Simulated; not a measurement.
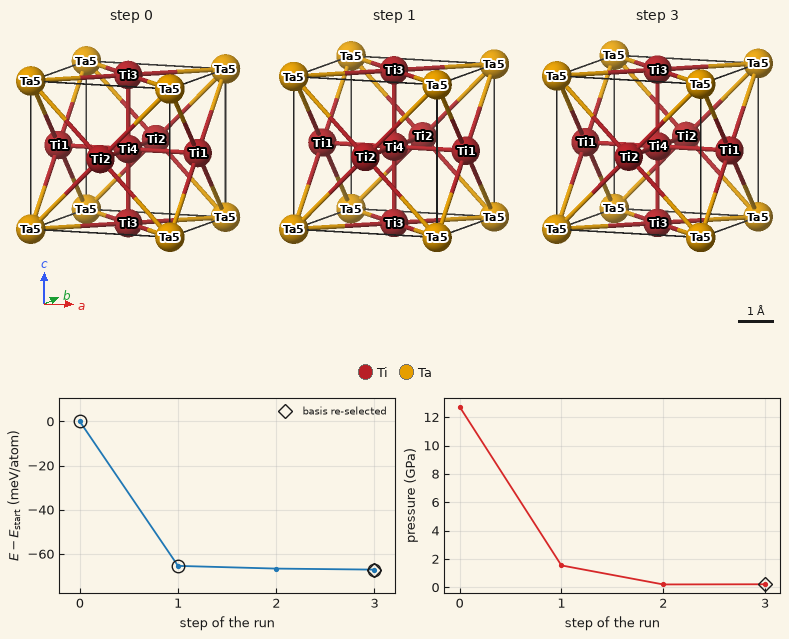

Frames of a relaxation of crystalline TaTi$_{4}$ (a generated structure, set up in Pm-3m) (coarse preliminary run), marked on the history of the run. Style: ball-and-stick. Shown: the cell of the calculation, slightly off an axis.

All numbers below come from DFT PBE, scalar-relativistic, plane waves, PAW. Settings: plane-wave cutoff 420 eV; k-point mesh 4 × 4 × 4; occupations gaussian; smearing width 0.1 eV; no spin polarisation; cell and atoms relaxed; force threshold 0.04 eV/Å; at most 70 steps.

Question: Describe the path.

Answer: The atoms keep their places relative to the cell (all moves are under 0.005 Å). Cell: a = b = c 4.383 → 4.534 Å (+3.4 %). Volume +10.7 %. Near-neighbour distances that change, for instance: Ti1–Ti2 3.099 → 3.206 Å, Ti1–Ta5 3.099 → 3.206 Å, Ti1–Ti4 2.191 → 2.267 Å. The space group stays Pm-3m (No. 221). The energy falls by 67.1 meV per atom in 2 accepted moves (3 points after the start). All forces vanish by symmetry, so only the cell relaxes. The pressure goes from 12.74 to 0.22 GPa. At 1 point the geometry stayed and the basis and grid were re-selected for the new cell (energy shift of 0.5 meV per atom at most each time). The run took 5 s on 1 thread of Intel(R) Xeon(R) 6975P-C (Granite Rapids), with other jobs on the host, peak memory 0.41 GiB. From step 0 to 1: volume +9.3 %, energy −65.4 meV per atom. From step 1 to 3: volume +1.3 %, energy −1.7 meV per atom.

| step | E − E(0), meV/atom | pressure, GPa | volume, Å³/atom | note |
| --- | --- | --- | --- | --- |
| 0 | 0.00 | 12.74 | 16.839 |  |
| 1 | -65.41 | 1.55 | 18.399 |  |
| 2 | -66.64 | 0.20 | 18.637 |  |
| 3 | -67.11 | 0.22 | 18.637 | same geometry, new basis |
